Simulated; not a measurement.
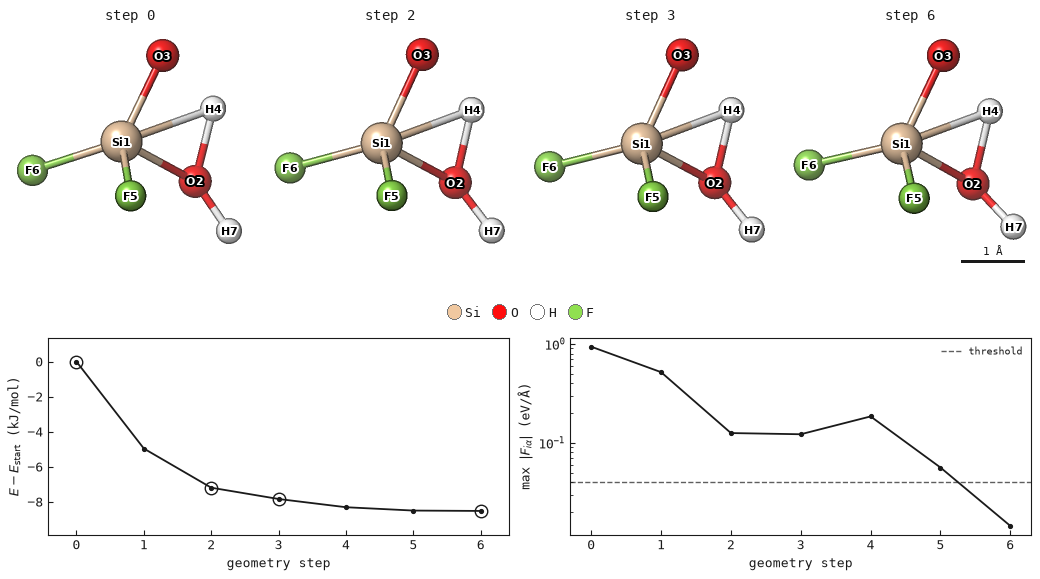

Frames of a constrained relaxation of SiH$_{2}$O$_{2}$F$_{2}$, marked on the history of the run. Style: ball-and-stick. Shown at a tilt.

The reaction that was planned forms O2–H4 and breaks Si1–O2, O3–H4 (atoms numbered from 1 in input order).

All numbers below come from RKS PBE0-D4/def2-SVP.

The input:
```yaml
crystal:
  periodic: [false, false, false]
  atoms:
    - {symbol: Si, position_ang: [-0.493000, 0.049000, 0.482900]}
    - {symbol: O, position_ang: [0.914500, -0.185600, -0.555300]}
    - {symbol: O, position_ang: [-1.261000, -0.845300, -0.516300]}
    - {symbol: H, position_ang: [0.012300, -0.753800, -1.121600]}
    - {symbol: F, position_ang: [-0.680600, 1.620800, 0.632700]}
    - {symbol: F, position_ang: [-0.047300, -0.342400, 1.950400]}
    - {symbol: H, position_ang: [1.555100, 0.457300, -0.872700]}
basis:
  gaussian: {orbitals: def2-SVP}
hamiltonian: {xc: pbe0, dispersion: d4}
relax: {f_tol: 0.04, max_steps: 150, escape_saddle: false, constraints: [{distance: [1, 3]}, {distance: [0, 1]}, {distance: [2, 3]}]}
```

Command:
```bash
dft run in.yaml --threads 4 --pin off --events-out ev --progress --plain --max-ram 9574MiB
```

Q: What happens along the run?

A: H7 moves most after the best rigid fit: 0.14 Å. Largest moves by element: H 0.14 Å, F 0.10 Å, O 0.08 Å, Si 0.04 Å. Among the contacts that change: Si1–H4 1.864 → 1.808 Å, Si1–O3 1.545 → 1.575 Å, Si1–F6 1.583 → 1.596 Å, Si1–F5 1.590 → 1.602 Å. Bond angles that change, for instance: H4–O2–H7 131.1° → 120.1°, Si1–O2–H7 129.5° → 122.4°, F5–Si1–F6 101.0° → 104.7°. The energy falls by 8.52 kJ/mol in 6 geometry steps. The largest force component left free by the constraints goes from 0.94 to 0.014 eV/Å. From step 0 to 2: F6 moves most (0.06 Å), energy −7.19 kJ/mol. From step 2 to 3: H7 moves most (0.05 Å), energy −0.64 kJ/mol. From step 3 to 6: H7 moves most (0.08 Å), energy −0.68 kJ/mol.

A run of the PBE0-D4/def2-SVP calculation behind this (7 atoms in its input) needed 6 s (wall time) on 4 threads of Arm Neoverse V2. The host was shared, so the time is rough. The program was a development build.
